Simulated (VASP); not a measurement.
# InSe monolayer and its bilayer, part 5 of 5

Aim: relax InSe monolayer, place its levels against the vacuum, then find how two sheets stack and bind.

VASP 6.6.1, plane waves and PAW; the level of theory is named at each step.

So far. Step 12 (A rigid stacking): Energy at zero smearing: -30.42046 eV. Step 13 (Relaxing the bilayer): The run ended after 25 ionic steps, 0.008 eV below its first step, once the forces on the free atoms met EDIFFG = -0.015.

## (14) Levels and bands of the bilayer

Level of this step: PBE with D3(BJ); plane waves and PAW (In, Se) (VASP).

The same static run as for one sheet shows what the neighbour does to the levels.

INCAR reads:

```
SYSTEM = InSe
PREC = Normal
ENCUT = 350
EDIFF = 1E-06
NELM = 120
ISMEAR = 0
SIGMA = 0.03
LREAL = .FALSE.
ALGO = Fast
GGA = PE
IVDW = 12
NBANDS = 26
LORBIT = 11
LWAVE = .FALSE.
LCHARG = .FALSE.
KPAR = 4
IDIPOL = 3
LDIPOL = .TRUE.
DIPOL = 0.5 0.5 0.5
LVHAR = .TRUE.
LVACPOTAV = .TRUE.
NEDOS = 1500
```

POSCAR reads:

```
InSe
1.0
    4.0377204480      0.0000000000      0.0000000000
   -2.0188602240      3.4967684814      0.0000000000
    0.0000000000      0.0000000000     30.8909184944
In Se
4 4
Direct
    0.3333333300      0.6666666700      0.3209033787
    0.3333333300      0.6666666700      0.4111154835
    0.3333333300      0.6666666700      0.5888845165
    0.3333333300      0.6666666700      0.6790966213
    0.6666666700      0.3333333300      0.2787110585
    0.6666666700      0.3333333300      0.4531999400
    0.0000000000      0.0000000000      0.5468000600
    0.0000000000      0.0000000000      0.7212889415
```

KPOINTS reads:

```
Automatic mesh
0
Gamma
9 9 1
0 0 0
```

KPOINTS_OPT reads:

```
Line mode
14
Line-mode
Reciprocal
  0.00000000   0.00000000   0.00000000 GAMMA
  0.50000000   0.00000000   0.00000000 M

  0.50000000   0.00000000   0.00000000 M
  0.33333333   0.33333333   0.00000000 K

  0.33333333   0.33333333   0.00000000 K
  0.00000000   0.00000000   0.00000000 GAMMA
```

The projector-augmented-wave data sets are In and Se (PBE family, release 64).

Command:

```console
mpirun -np 4 vasp_std
```

What it wrote:

```text
[... set-up lines as in an earlier step ...]
 entering main loop
       N       E                     dE             d eps       ncg     rms          rms(c)
DAV:   1     0.197352403122E+03    0.19735E+03   -0.94469E+03   624   0.743E+02
DAV:   2    -0.140895611773E+01   -0.19876E+03   -0.19279E+03   868   0.152E+02
DAV:   3    -0.284699220879E+02   -0.27061E+02   -0.26825E+02   804   0.620E+01
DAV:   4    -0.293234677005E+02   -0.85355E+00   -0.85142E+00   768   0.131E+01
DAV:   5    -0.293482163012E+02   -0.24749E-01   -0.24726E-01   872   0.203E+00    0.933E+00
RMM:   6    -0.284575775945E+02    0.89064E+00   -0.12713E+00   640   0.348E+00    0.551E+00
RMM:   7    -0.283896440269E+02    0.67934E-01   -0.11207E+00   671   0.319E+00    0.132E+00
RMM:   8    -0.283479200742E+02    0.41724E-01   -0.17296E-01   661   0.158E+00    0.277E-01
RMM:   9    -0.283472415028E+02    0.67857E-03   -0.14936E-02   755   0.594E-01    0.238E-01
RMM:  10    -0.283475622308E+02   -0.32073E-03   -0.35001E-03   838   0.222E-01    0.139E-01
RMM:  11    -0.283478003670E+02   -0.23814E-03   -0.73064E-04   752   0.124E-01    0.462E-02
RMM:  12    -0.283477588732E+02    0.41494E-04   -0.25267E-04   802   0.650E-02    0.219E-02
RMM:  13    -0.283478324914E+02   -0.73618E-04   -0.16386E-04   776   0.459E-02    0.187E-02
RMM:  14    -0.283478273727E+02    0.51188E-05   -0.24489E-05   819   0.204E-02    0.830E-03
RMM:  15    -0.283478611240E+02   -0.33751E-04   -0.28163E-05   752   0.177E-02    0.911E-03
RMM:  16    -0.283478944352E+02   -0.33311E-04   -0.74672E-06   663   0.912E-03    0.779E-03
RMM:  17    -0.283479053080E+02   -0.10873E-04   -0.24640E-06   583   0.485E-03    0.376E-03
RMM:  18    -0.283479110817E+02   -0.57737E-05   -0.50120E-06   689   0.634E-03    0.145E-03
RMM:  19    -0.283479156462E+02   -0.45645E-05   -0.53055E-07   488   0.287E-03    0.652E-04
RMM:  20    -0.283479180858E+02   -0.24396E-05   -0.13437E-07   351   0.129E-03    0.482E-04
RMM:  21    -0.283479221018E+02   -0.40160E-05   -0.18492E-07   336   0.135E-03    0.347E-04
RMM:  22    -0.283479234154E+02   -0.13136E-05   -0.35430E-08   257   0.104E-03    0.282E-04
RMM:  23    -0.283479240509E+02   -0.63556E-06   -0.17410E-08   231   0.993E-04
 [... a notice as in an earlier step ...]

   1 F= -.30428332E+02 E0= -.30428332E+02  d E =-.777100E-12
 Start KPOINTS_OPT (optional k-point list driver)
k-point batch [1-12\42]
       N       E                     dE             ncg
DAV:   1     0.165684782034E+03   -0.35136E+04      624
DAV:   2    -0.219024886489E+04   -0.23559E+04      916
DAV:   3    -0.252116227584E+04   -0.33091E+03      794
DAV:   4    -0.253132873501E+04   -0.10166E+02      788
DAV:   5    -0.253165679800E+04   -0.32806E+00      896
DAV:   6    -0.253166803093E+04   -0.11233E-01      856
DAV:   7    -0.253166833037E+04   -0.29944E-03      912
DAV:   8    -0.253166834069E+04   -0.10313E-04      696
DAV:   9    -0.253166834135E+04   -0.66483E-06      704
[...]
k-point batch [37-42\42]
       N       E                     dE             ncg
DAV:   1     0.426659934315E+04   -0.45298E+03      320
DAV:   2     0.310940697096E+04   -0.11572E+04      464
DAV:   3     0.295499610137E+04   -0.15441E+03      406
DAV:   4     0.295070865806E+04   -0.42874E+01      416
DAV:   5     0.295058277661E+04   -0.12588E+00      440
DAV:   6     0.295057817425E+04   -0.46024E-02      440
DAV:   7     0.295057801986E+04   -0.15438E-03      448
DAV:   8     0.295057801223E+04   -0.76347E-05      360
DAV:   9     0.295057801178E+04   -0.44571E-06      360
```

Run time: 84 s. Hardware: 4 MPI ranks of AMD EPYC 7R43, shared host; peak memory 1.1 GiB.

Parts of OUTCAR (step 14):

```text
   NELECT =      36.0000    total number of electrons

 E-fermi :  -1.0875

 k-point     1 :       0.0000    0.0000    0.0000
  band No.  band energies     occupation
    ...
     14      -2.0124      2.00000
     15      -2.0124      2.00000
     16      -1.9680      2.00000
     17      -1.9680      2.00000
     18      -1.2940      2.00000
     19      -0.2067      0.00000
     20       0.5234      0.00000
     21       1.1977      0.00000
     22       1.3478      0.00000
     23       3.3786      0.00000
    ...

 Edisp (eV)   -2.08041

  Total       0.17475     0.17475    -0.05196     0.00000     0.00000     0.00000
  in kB       0.64193     0.64193    -0.19087     0.00000     0.00000     0.00000
  external pressure =        0.36 kB  Pullay stress =        0.00 kB

 POSITION                                       TOTAL-FORCE (eV/Angst)
 -----------------------------------------------------------------------------------
     -0.00000      2.33118      9.91300         0.000000      0.000000      0.007220
     -0.00000      2.33118     12.69973         0.000000     -0.000000     -0.002396
     -0.00000      2.33118     18.19118        -0.000000      0.000000      0.002396
     -0.00000      2.33118     20.97792         0.000000     -0.000000     -0.007220
      2.01886      1.16559      8.60964         0.000000     -0.000000     -0.003977
      2.01886      1.16559     13.99976         0.000000     -0.000000      0.001951
      0.00000      0.00000     16.89116        -0.000000      0.000000     -0.001951
      0.00000      0.00000     22.28128        -0.000000      0.000000      0.003977
 -----------------------------------------------------------------------------------
    total drift:                               -0.000015      0.000009      0.000000

  FREE ENERGIE OF THE ION-ELECTRON SYSTEM (eV)
  ---------------------------------------------------
  free  energy   TOTEN  =       -30.4283318825 eV

  energy  without entropy=      -30.4283318825  energy(sigma->0) =      -30.42833188

 vacuum level on the upper side and lower side of the slab         4.414         4.414

[... 9 parts as in an earlier step ...]

[... 9 further parts left out ...]
```

Numbers from this step:

- electronic cycles: 23
- Fermi energy: -1.087 eV
- least gap on mesh and path: 1.019 eV
- least direct gap on mesh and path: 1.087 eV
- vacuum levels: 4.414, 4.414 eV
- ionisation potentials of the upper and lower face: 5.640, 5.640 eV
- electron affinities of the upper and lower face: 4.621, 4.621 eV

Electronic bands along the path, in eV, zero at the valence-band top; v1 is the highest filled band, c1 the lowest empty one:

```
point     v4     v3     v2     v1    c1    c2    c3    c4
    Γ  -0.79  -0.74  -0.74  -0.07  1.02  1.75  2.42  2.57
    M  -1.74  -1.60  -1.41  -1.11  1.64  1.77  2.08  2.34
    K  -1.63  -1.63  -1.60  -1.36  2.18  2.18  2.47  2.95
    Γ  -0.79  -0.74  -0.74  -0.07  1.02  1.75  2.42  2.57
```

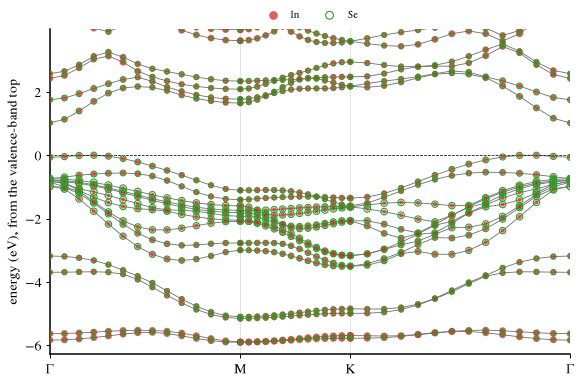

Electronic bands along the path; dots are coloured as in the legend, and their area grows with the weight.

The planar average of the electrostatic potential oscillates, so the rows of the table below give means over windows of 2.5 Å about each position, cut where the curve ends. Its maxima inside the range that stand out by 2 % of the span (Å: eV): 11.3: 2.64, 15.4: 4.44, 19.6: 2.64. Its minima: 9.0: -7.55, 13.5: -7.60, 17.4: -7.60, 21.9: -7.55.

Zero at the Fermi level. Table of planar average of the electrostatic potential by height; means over each step:

```
height (Å)  planar average of the electrostatic potential (eV)
       0.0                                                5.50
       2.5                                                5.50
       5.0                                                5.50
       7.5                                                1.64
      10.0                                               -4.18
      12.5                                               -3.79
      15.0                                               0.282
      17.5                                               -5.63
      20.0                                               -1.59
      22.5                                               -2.69
      25.0                                                5.43
      27.5                                                5.50
      30.0                                                5.50
```

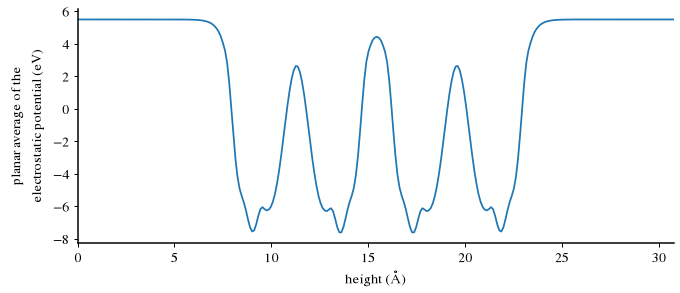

Planar average of the electrostatic potential against height.

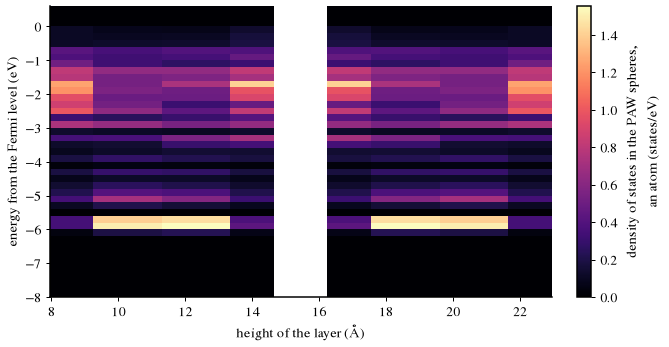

Density of states in the PAW spheres, an atom over height of the layer and energy from the Fermi level.

The map of layer states is cut here 0.5 eV above the Fermi level, so it leaves out the states above that.

The vacuum level lies 5.64 eV above the highest filled level at the upper face; both faces agree, as the slab has next to no dipole.

The program found no field-free point at its default tolerance, but its printed level agrees with the flat part of the planar average.

## (15) Derived quantities

This step: monolayer and bilayer, PBE + D3(BJ); plane waves and PAW (VASP 6.6.1).

Derived from the runs above.

This step gave:

```
polarisability per area of the slab or monolayer : 0.5783 Å
gap with spin orbit                              : 1.603 eV
binding energy                                   : -18.84 meV/Å²
interlayer gap                                   : 2.891 Å
bilayer gap                                      : 1.019 eV
bilayer level below vacuum                       : 5.640 eV
lattice a                                        : 4.038 Å
lattice b                                        : 4.038 Å
thickness                                        : 5.395 Å
monolayer gap                                    : 1.628 eV
ionisation potential at the upper face           : 6.024 eV
```

VASP counts both for electrons: a positive EFIELD is a field along -c, and a positive dipole, in electrons times A, points along -c. Field, by row:

```
EFIELD (eV/Å)  dipole along z of the monolayer (e Å)  energy change of the monolayer (eV)
         -0.1                               -0.05671                            -0.002834
            0                                      0                                    0
          0.1                                 0.0567                            -0.002834
```

Rigid sheets, 3.1 Å apart. Stackings, by row:

```
                              stacking  energy above the lowest (meV/Å²)
turned by 180 degrees, shift 0.67 0.33                                 0
     same orientation, shift 0.33 0.67                           0.04451
turned by 180 degrees, shift 0.00 0.00                             0.268
turned by 180 degrees, shift 0.33 0.67                             15.94
     same orientation, shift 0.00 0.00                             16.14
```

The polarisability is the slope of the dipole against the field, as a volume for each unit of area.

## (16) Outcome

| Property | Result |
| --- | --- |
| lattice a | 4.04 Å |
| monolayer gap | 1.63 eV |
| gap with spin orbit | 1.60 eV |
| binding energy | -18.8 meV/Å² |
| interlayer gap | 2.89 Å |
| bilayer gap | 1.02 eV |
| polarisability per area of the slab or monolayer | 0.578 Å |

In words: The monolayer relaxes to a = 4.038 Å and has a gap of 1.63 eV (1.60 eV with spin-orbit coupling). The ionisation potential is 6.02 eV at both faces. Of 5 rigid stackings the lowest has the upper sheet turned by 180 degrees and shifted by (0.67, 0.33) in cell vectors, and the highest lies 16.1 meV/Å² above it. Relaxed, the sheets lie 2.89 Å apart and bind by 18.8 meV/Å². The next stacking lies close, and only the lowest was relaxed, so the order could change. The second sheet narrows the gap, to 1.02 eV. All runs are without spin polarisation. The bilayer keeps the monolayer's lattice, and only high-symmetry stackings were tried. Semilocal gaps are too small. Levels against the vacuum, binding and the bilayer's gap are without spin-orbit coupling.

[Lines on the potential files, build, host, timing and source positions are cut from VASP's logs without a mark.]

[Logs are printed without paths, hosts, clocks, repeated set-up lines and the standing remarks that a program may print on its own settings, such as how far it seeks lower states.]

[Hosts, paths, dates, database ids (printed as entryN), source tags and the programs' standing remarks are cut or masked in the printed files.]

[Runs that stopped without an error message from VASP are left out.]

[In band tables of VASP the shares of atoms and orbitals are scaled to a sum of 1 inside the atoms' spheres.]
